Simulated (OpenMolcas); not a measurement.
Run report: Yb³⁺ complex, multiconfigurational calculation

Yb³⁺ with 8 ligands (F; cube, 2.214 Å), embedded in SrF2 by model potentials and point charges, whose field is part of the energies. Computed at this level: state-averaged SS-CASPT2, IPEA shift 0.25, imaginary shift 0.1 hartree, closed shells 5s 5p of the metal and the valence shells of the ligands correlated, active space 13 electrons in the shell 4f, basis ANO-RCC-VDZP on the metal and ANO-RCC-VDZP on the ligands, DKH2 scalar Hamiltonian, spin-orbit coupling by RASSI with atomic mean-field integrals (OpenMolcas).

**Log (extracts)**
```
--- CASPT2 ---
Orbital specifications:
      -----------------------

      Symmetry species                           1   2
                                                ag  au
      Frozen orbitals                           18  13
      Inactive orbitals                         17  19
      Active orbitals                            0   7
      Secondary orbitals                        57  49
      Deleted orbitals                           0   0
      Number of basis functions                 92  88
Type of calculation                        SS-CASPT2
      Fock operator                              state-specific
      IPEA shift                                 0.25
      Real shift                                 0.00
      Imaginary shift                            0.10
      The input orbitals will be transformed to quasi-canonical
Reference energy:      -14845.1899417584
      E2 (Non-variational):      -2.4909089805
      Shift correction:          -0.0012155341
      E2 (Variational):          -2.4921245146
      Total energy:          -14847.6820662730
      Residual norm:              0.0000003851
      Reference weight:           0.66811
      Contributions to the CASPT2 correlation energy
      Active & Virtual Only:         -0.4757477879
      One Inactive Excited:          -0.2193803079
      Two Inactive Excited:          -1.7957808847
Reference energy:      -14845.1863691204
      E2 (Non-variational):      -2.4895673737
      Shift correction:          -0.0012146859
      E2 (Variational):          -2.4907820596
      Total energy:          -14847.6771511799
      Residual norm:              0.0000007028
      Reference weight:           0.66826
      Contributions to the CASPT2 correlation energy
      Active & Virtual Only:         -0.4752425084
      One Inactive Excited:          -0.2192132886
      Two Inactive Excited:          -1.7951115767
::    CASPT2 Root  1     Total energy: -14847.68206627
::    CASPT2 Root  2     Total energy: -14847.67715118
::    CASPT2 Root  3     Total energy: -14847.67715373
::    CASPT2 Root  4     Total energy: -14847.67716375
::    CASPT2 Root  5     Total energy: -14847.67699655
::    CASPT2 Root  6     Total energy: -14847.67685529
::    CASPT2 Root  7     Total energy: -14847.67699236
```

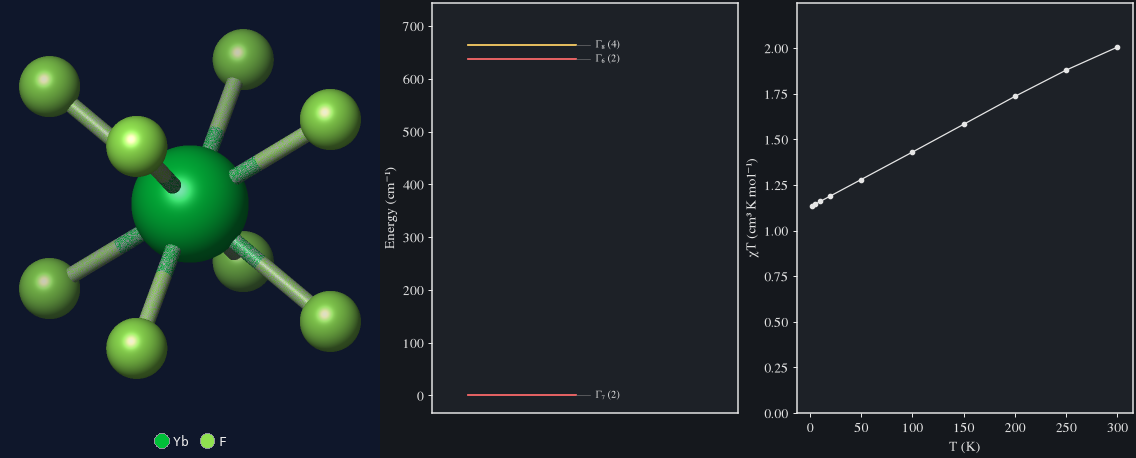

Yb³⁺ (4f¹³) as a dopant in SrF₂, a cluster with its 8 nearest F⁻ at 2.214 Å (cube) embedded in model potentials and point charges; the geometry was set, not optimised, and its levels and susceptibility. Labels give the representation in O, Td, D4 or D3 as the site allows (double group for half-integer spin) where it could be assigned and, in brackets, the degeneracy; spin-free states, where drawn, share the zero of the spin-orbit levels. Powder susceptibility by Van Vleck's formula. The ground level is Γ₇, a Kramers doublet, 100 % from states of spin multiplicity 2, effective J = 3.49, with |mJ| = 5/2 the largest share (75 %). Its principal g values are 3.47, 3.47 and 3.47, isotropic. The next level lies at 637 cm⁻¹ (Γ₆). The lowest J multiplet spreads over 664 cm⁻¹. χT is 1.14 cm³ K mol⁻¹ at 2 K and 2.00 at 300 K, an effective moment of 4.00 μB.

**The input**
```
&GATEWAY
Basis set
Yb.ANO-RCC-VDZP.
Yb1 0.0 0.0 0.0 Angstrom
End of basis
Basis set
F.ANO-RCC-VDZP.
L1 1.278253 1.278253 1.278253 Angstrom
L2 1.278253 1.278253 -1.278253 Angstrom
L3 1.278253 -1.278253 1.278253 Angstrom
L4 1.278253 -1.278253 -1.278253 Angstrom
End of basis
Basis set
Sr.EMB-AIMP.Pascual.0s.0s.ECP.SrF2.
PseudoCharge
* 21 symmetry-unique lattice sites within 7.6 angstrom
End of basis
Basis set
F.EMB-AIMP.Pascual.0s.0s.ECP.SrF2.
PseudoCharge
* 40 symmetry-unique lattice sites within 7.6 angstrom
End of basis
Symmetry
XYZ
AngMom=0.0 0.0 0.0
AMFI
RICD
XField
1348 Angstrom 0
* Evjen-weighted lattice charges
&SEWARD
&RASSCF
FileOrb=start.orb
Symmetry=2
Spin=2
nActEl=13 0 0
Inactive=35 32
Ras2=0 7
CIRoot=7 7 1
SDav=7
CIMx=300
Iter=150 100
PrWF=0.3
OrbListing=Nothing
MaxOrb=0
LevShft=1.0
>>> COPY $Project.JobIph JOB001
&RASSI
NrOfJobIphs=1 7
1 2 3 4 5 6 7
IphNames
JOB001
EJob
SpinOrbit
DIPRint=1.0
SOCoupling=1000.0
Subsets=2
Property=9
'ANGMOM' 1 'ANGMOM' 2 'ANGMOM' 3 'MLTPL  1' 1 'MLTPL  1' 2 'MLTPL  1' 3
'AMFI' 1 'AMFI' 2 'AMFI' 3
SOProperty=3
'ANGMOM' 1 'ANGMOM' 2 'ANGMOM' 3
>>> COPY JOB001 $Project.JobIph
&CASPT2
Multistate=7 1 2 3 4 5 6 7
NoMult
Frozen=18 13
IPEA=0.25
Imaginary=0.1
MaxIter=60
WThr=0.0 0.3 0.05
PrWF=0.5
NoMix
```

The file start.orb holds starting orbitals from an earlier step. A driver script formed the levels outside the program, from RASSI's spin-orbit matrix and the CASPT2 energies (for multi-state variants, the effective Hamiltonian), averaged over the components of each term or state. The log and the time are those of the CASPT2 step.

Command:
```bash
OMP_NUM_THREADS=1 MOLCAS_MEM=2457 MOLCAS_PROJECT=a pymolcas a.inp > a.log  # once for each step of the input, in one work folder
```

**Results in brief**

```tsv
quantity	value
outcome	converged
energy of the lowest spin-free term	−14847.68207 hartree
energy of the lowest spin-orbit level	−14847.70046 hartree
CASPT2 correlation energy	−2.4921 hartree
largest spread among components of a term	31.0 cm⁻¹
lowest reference weight	0.668
hardware	1 thread of Arm Neoverse V2, 24 GiB of memory available, shared host
wall time	48 s
peak memory	0.59 GiB
```

**Notes**

Caveats: the geometry is set by hand, with no relaxation.
